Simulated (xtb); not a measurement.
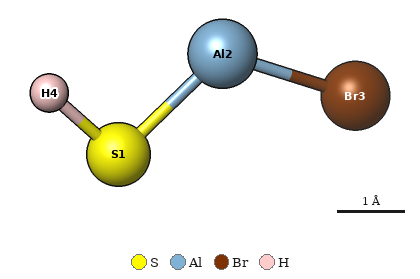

Fig. 1: The structure as given in the input (ball-and-stick view, seen at an oblique angle; atoms are numbered from 1 in the order of the input). Sticks mark near contacts. Bond lengths as drawn: Al–Br 2.27 Å, Al–S 2.19 Å and H–S 1.55 Å.

AlHSBr: energy and gradient calculation

System: AlHSBr, multiplicity 2, SMILES [SH][Al][Br].
Method: GFN-FF (xtb 6.7.1).

A bond length was changed on purpose from its optimised value.

### Input (coord)
```
$coord
      0.814659042600      1.670582144857     -1.633675793643  s
     -0.466953215121     -1.224478278069      1.041420508377  al
      0.879854593900     -5.213312181929      0.217877863265  br
     -0.577689276298      3.814412182557     -0.218074394782  h
$end
```

Launched with:
```bash
xtb coord --grad --gff -c 0 -u 1 | tee out.txt
```

### The program's output
```
* xtb version 6.7.1
   ID    Z sym.   atoms
    1   16 s      1
    2   13 al     2
    3   35 br     3
    4    1 h      4

           -------------------------------------------------
          |                Calculation Setup                |
           -------------------------------------------------

          program call               : xtb coord --grad --gff -c 0 -u 1
          coordinate file            : coord
          omp threads                :                     1

          ==================== Thresholds ====================
          CN  :   150.00000
          rep :   500.00000
          disp:  2500.00000
          HB1 :   250.00000
          HB2 :   450.00000

          Pauling EN used:
          Z : 1  EN :  2.20
          Z :13  EN :  1.61
          Z :16  EN :  2.58
          Z :35  EN :  2.96
          electric field strengths (au): 0.000

           -------------------------------------------------
          |           Force Field Initialization            |
           -------------------------------------------------

          distances ...
          ----------------------------------------
          generating topology and atomic info file ...
          pair mat ...
          computing topology distances matrix with Floyd-Warshall algo ...
          making topology EEQ charges ...
          #fragments for EEQ constrain: 1
          ----------------------------------------
          generating topology and atomic info file ...
          pair mat ...
          computing topology distances matrix with Floyd-Warshall algo ...
          making topology EEQ charges ...
          #fragments for EEQ constrain: 1
          rings ...
          # BATM   2
          # H in HB   1

  atom   neighbors  erfCN metchar sp-hybrid imet pi  qest     coordinates
    1  s       2    1.85   0.00         3    0    0  -0.131    0.814659    1.670582   -1.633676
    2  al      2    1.92   0.02         1    1    0   0.144   -0.466953   -1.224478    1.041421
    3  br      1    0.98   0.00         0    0    0  -0.092    0.879855   -5.213312    0.217878
    4  h       1    0.90   0.03         0    0    0   0.079   -0.577689    3.814412   -0.218074

          #atoms :   4
          #bonds :   3
          #angl  :   2
          #tors  :   1
          #nmol  :   1
          #optfrag :   1
           -------------------------------------------------
          |                   G F N - F F                   |
          |          A general generic force-field          |
          |                  Version 1.0.3                  |
           -------------------------------------------------
          Number of HB bonds (bound hydrogen)     0
          Number of HB bonds (unbound hydrogen)   6
          Number of XB bonds                      0

 E+G (total)                   0 d,  0 h,  0 min,  0.000 sec
 distance/D3 list               ...        0 min,  0.000 sec (  1.426%)
 non bonded repulsion           ...        0 min,  0.000 sec ( 16.830%)
 dCN                            ...        0 min,  0.000 sec (  3.327%)
 EEQ energy and q               ...        0 min,  0.000 sec ( 12.076%)
 D3                             ...        0 min,  0.000 sec ( 10.724%)
 EEQ gradient                   ...        0 min,  0.000 sec (  7.880%)
 bonds                          ...        0 min,  0.000 sec (  7.132%)
 bend and torsion               ...        0 min,  0.000 sec (  8.042%)
 bonded ATM                     ...        0 min,  0.000 sec (  2.902%)
 HB/XB (incl list setup)        ...        0 min,  0.000 sec ( 17.776%)

         :::::::::::::::::::::::::::::::::::::::::::::::::::::
         ::                     SUMMARY                     ::
         :::::::::::::::::::::::::::::::::::::::::::::::::::::
         :: total energy              -0.272642760825 Eh    ::
         :: gradient norm              0.090852603244 Eh/a0 ::
         ::.................................................::
         :: bond energy               -0.277909126909 Eh    ::
         :: angle energy               0.000920567704 Eh    ::
         :: torsion energy             0.000000000014 Eh    ::
         :: repulsion energy           0.015576223779 Eh    ::
         :: electrostat energy        -0.009264875247 Eh    ::
         :: dispersion energy         -0.001971309152 Eh    ::
         :: HB energy                  0.000000000000 Eh    ::
         :: XB energy                  0.000000000000 Eh    ::
         :: bonded atm energy          0.000005758987 Eh    ::
         :: external energy            0.000000000000 Eh    ::
         :: add. restraining           0.000000000000 Eh    ::
         :: total charge               0.000000000000 e     ::
         :::::::::::::::::::::::::::::::::::::::::::::::::::::

           -------------------------------------------------
          |                Property Printout                |
           -------------------------------------------------

molecular dipole:
                 x           y           z       tot (Debye)
 q only:       -0.327       0.364       0.371       1.559

           -------------------------------------------------
          | TOTAL ENERGY               -0.272642760825 Eh   |
          | GRADIENT NORM               0.090852603244 Eh/α |
           -------------------------------------------------
########################################################################
[WARNING] Runtime exception occurred
-1- gfnff_setup: Could not read topology file.
########################################################################

------------------------------------------------------------------------
------------------------------------------------------------------------
 total:
 *  cpu-time:     0 d,  0 h,  0 min,  0.002 sec
 * ratio c/w:     0.999 speedup
 SCF:
 *  cpu-time:     0 d,  0 h,  0 min,  0.000 sec
 * ratio c/w:     0.994 speedup
```

### Key numbers

```json
{"quantity": "outcome", "value": "converged"}
{"quantity": "total energy", "value": "−0.272643 hartree"}
{"quantity": "dispersion energy", "value": "−0.001971 hartree"}
{"quantity": "largest force", "value": "3.295 eV/Å"}
{"quantity": "dipole moment", "value": "1.56 D"}
{"quantity": "hardware", "value": "1 thread of Intel Xeon @ 2.50GHz (Skylake/Cascade Lake), 64 GiB of memory available, shared host"}
{"quantity": "peak memory", "value": "0.071 GiB"}
```
